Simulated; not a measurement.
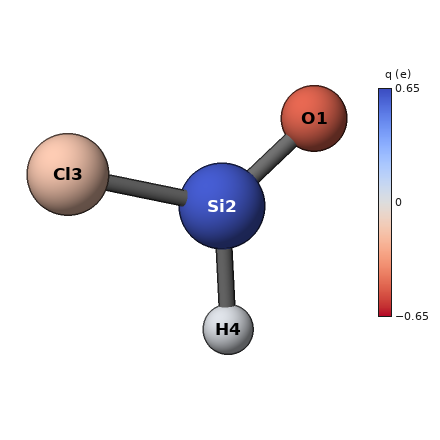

Atoms are coloured by their Mulliken charges. The computed structure is the end point of a PBE0-D4/def2-TZVP optimisation. No frequency run is at hand to confirm it as a minimum. Level of theory: RKS PBE0-D4/def2-TZVP.

Give the Mulliken charges atom by atom.

```json
{"atom": "O1", "value (e)": "−0.47"}
{"atom": "Si2", "value (e)": "0.61"}
{"atom": "Cl3", "value (e)": "−0.16"}
{"atom": "H4", "value (e)": "0.02"}
```

Mulliken values depend strongly on the basis set and can even reverse the polarity of a bond.

Time and hardware: the PBE0-D4/def2-TZVP run behind this (4 atoms in its input) took 8 s on 2 threads of Arm Neoverse V1. The host was shared, and the program was a development build.
